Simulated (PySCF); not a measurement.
```xyz
14
charge 0, multiplicity 1
F     2.2149   -1.5442   -1.1667
C     2.0770   -0.4477   -0.4072
F     2.7822    0.5469   -1.0439
F     2.7531   -0.7205    0.6906
C     0.6524   -0.0297   -0.0893
C    -0.0324    1.1608   -0.4997
C    -1.2269    1.4024    0.1100
C    -1.8890    0.5016    0.9620
C    -1.0842   -0.5895    1.2908
N     0.1414   -0.8901    0.7521
H     0.5018    1.9251   -1.0826
H    -1.7414    2.3329   -0.1367
H    -2.8121    0.6952    1.5573
H    -1.4059   -1.3572    2.0055
```

Geometry: a frame of a GFN2-xTB molecular-dynamics simulation, not a minimum.

Work out the structure from the coordinates.

It has 14 atoms: 6 carbon, 4 hydrogen, 3 fluorine and 1 nitrogen (C₆H₄F₃N). SMILES: `FC(F)(F)c1ccccn1`. Independent rings (smallest set): 1 of 6 members, 1 of them aromatic. Among its groups: C–F bond. Coordination: 1 C tetrahedral; 5 C trigonal planar; 1 N bent.

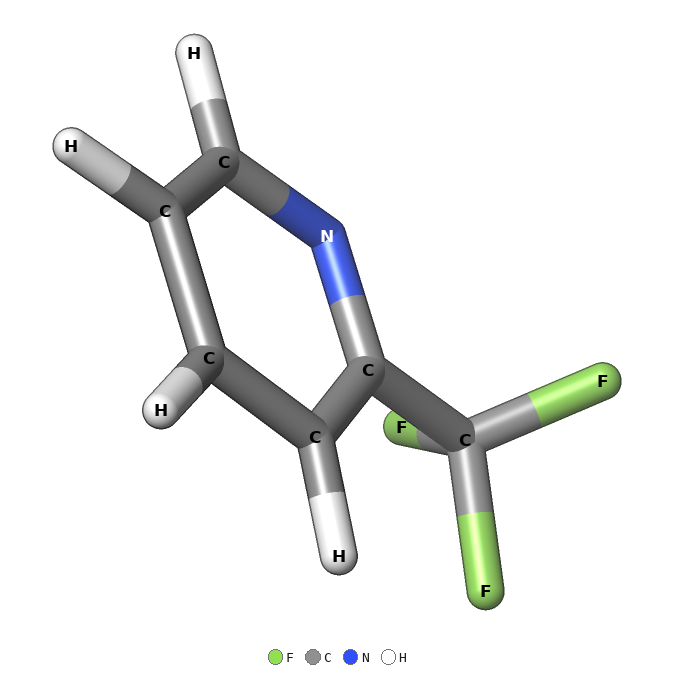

Time and hardware: the PBE0/pcSseg-1 NMR shielding run behind this (14 atoms in its input) needed 70 s of wall time on one thread (processor not recorded).
